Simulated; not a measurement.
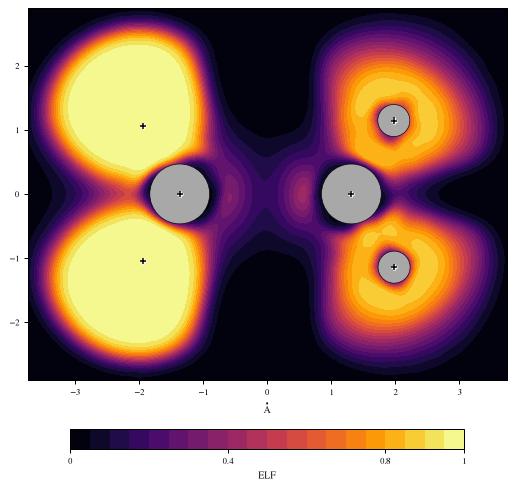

The electron localisation function on a plane through atoms (crosses mark nuclei in the plane; grey discs cover the cores).

All numbers below come from isolated molecule in a Gaussian basis; Kohn-Sham density functional theory, functional PBE0.

Candidates:
A. C3HF5 (SMILES FC1C(F)(F)C1(F)F)
B. B2Cl2F2H2 (SMILES F[B-]1(F)[Cl+][BH2-][Cl+]1)
C. F2H2MoN2 (SMILES [NH]=[Mo](=[NH])([F])[F])

### Which candidate gave the map?

Candidate B: B2Cl2F2H2 on the plane of atoms H7, B2 and H8, which holds B, F and H. B–F (1.32 Å): the ELF peaks at about 0.85 between the atoms; a shared but strongly polarised pair. B–H (1.20 Å): the ELF climbs to about 1 towards the hydrogen, as it does in any bond to H (an ordinary covalent bond to hydrogen).

Cost: 3 timed runs behind this (inputs of 7 to 9 atoms) needed 5.1 to 7.8 s of wall time each, on 2 threads of Arm Neoverse V1 or Arm Neoverse V2. The hosts were shared, and the program was a development build.
